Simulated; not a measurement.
**Run report: SnNH2F, single-point calculation**

System: SnNH2F.
Method: RPA (PBE)/def2-SVP, RKS, core potentials def2-SVP.

A bond length was changed on purpose from its optimised value.

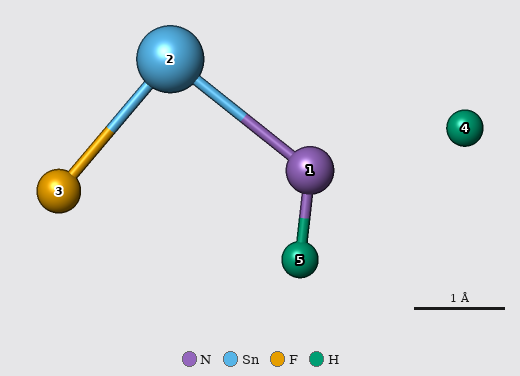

Fig. 1: The structure as given in the input (ball-and-stick view, seen at a tilt; atoms are numbered from 1 in the order of the input). Sticks mark near contacts. Bond lengths as drawn: F–Sn 1.95 Å, H–N 1.01 Å and N–Sn 2.00 Å.

**Input file**
```yaml
crystal:
  periodic: [false, false, false]
  atoms:
    - {symbol: "N", position_ang: [0.052220, -0.203541, -0.204660]}
    - {symbol: Sn, position_ang: [0.694020, -0.752741, 1.611840]}
    - {symbol: F, position_ang: [1.322020, -2.474941, 0.942940]}
    - {symbol: H, position_ang: [-0.746800, 1.369300, -0.629100]}
    - {symbol: H, position_ang: [0.148920, -0.807941, -1.007960]}
basis:
  gaussian:
    orbitals: def2-SVP
total_charge: 0
hamiltonian:
  xc: {name: PBE}
correlation:
  method: rpa
  frozen_orbitals: {F: 1, H: 0, "N": 1, Sn: 4}
accuracy: high
```

Machine: 1 thread of Arm Neoverse V1, 24 GiB of memory available, shared host.

Launched with:
```bash
dft run input.yaml --threads 1 --pin off --max-ram 3480MiB --events-out events.jsonl --progress --plain --runs-dir runs
```

**Log**
```
Functional definition: PBE
  name "PBE"
  parameter kappa = 0.804
  parameter beta = 0.06672455060314922
  exchange = pbe_x(kappa = kappa, mu = beta*pi^2/3)
  correlation = pbe_c(beta = beta)
1480 factors; integrals over basis functions are off by at most 3.6e-9 eV
mean field evaluation 1: about -10045.5453 eV, gradient 8.1e1 eV
mean field evaluation 2: about -10045.5451 eV, gradient 8.1e1 eV
mean field evaluation 4: about -10053.5326 eV, gradient 3.7e1 eV
mean field evaluation 8: about -10060.8857 eV, gradient 3.4e0 eV
mean field evaluation 16: about -10060.9199 eV, gradient 5.4e-4 eV
mean field evaluation 32: about -10026.0988 eV, gradient 3.6e1 eV
mean field -10060.91987083 eV, -369.7319857164 hartree, gradient 5.1e-8 eV, S^2 0.000000; 1 other end points of the search recorded, 0 dependent functions left out
6 core orbitals not correlated: weight in the atoms' cores, before any rotation towards them, 1.000 or more for the frozen orbitals, at most 0.000 for the correlated occupied ones
reference -10016.50638958 eV, -368.0998203853 hartree; 14, 14 occupied and 44, 44 virtual orbitals, 1480 factors
Total energy: -10037.05624255 eV, -368.8550135525 hartree
```

**Results in brief**

| quantity | value |
| --- | --- |
| outcome | converged |
| total energy | −368.855014 hartree |
| SCF energy | −369.731986 hartree |
| correlation energy | −0.755193 hartree |
| basis functions | 64 |
| SCF solution under orbital rotations | stable |
| wall time | 8.1 s |
| peak memory | 0.25 GiB |
